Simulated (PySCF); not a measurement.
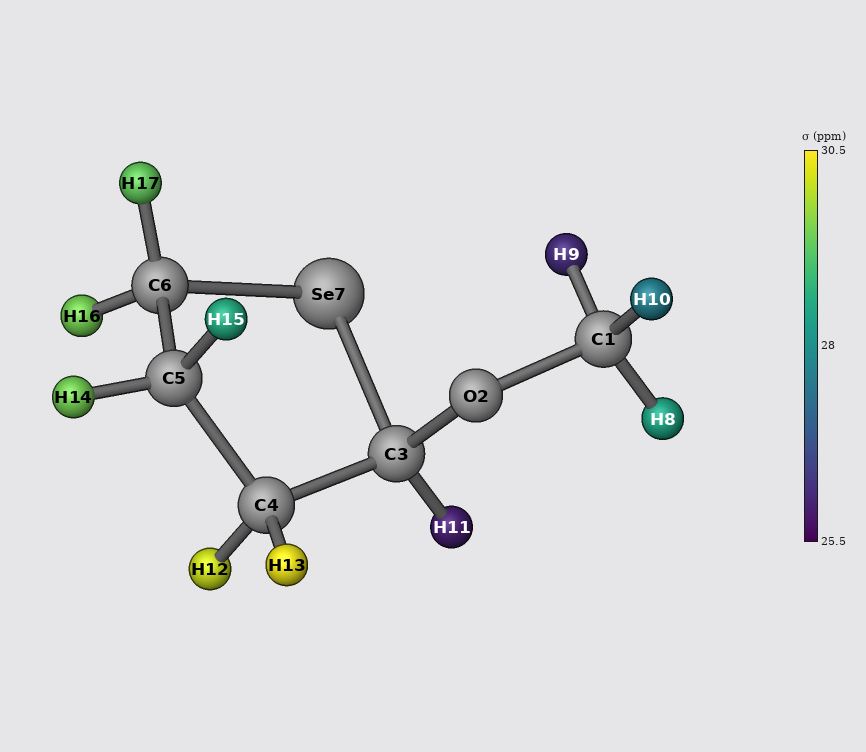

Atoms are coloured by their isotropic NMR shieldings (H only, the others grey). Geometry: a frame of a GFN2-xTB molecular-dynamics simulation, not a minimum. Method: GIAO PBE0/pcSseg-1 NMR shielding, non-relativistic, gas phase (PySCF 2.14.0).

List the isotropic NMR shieldings of the H atoms.

```csv
atom,σ (ppm)
H8,28.44
H9,26.16
H10,27.65
H11,25.95
H12,30.12
H13,30.38
H14,29.45
H15,28.59
H16,29.45
H17,29.31
```

Timing: the PBE0/pcSseg-1 NMR shielding run behind this (17 atoms in its input) took 85 s of wall time on one thread (processor not recorded).
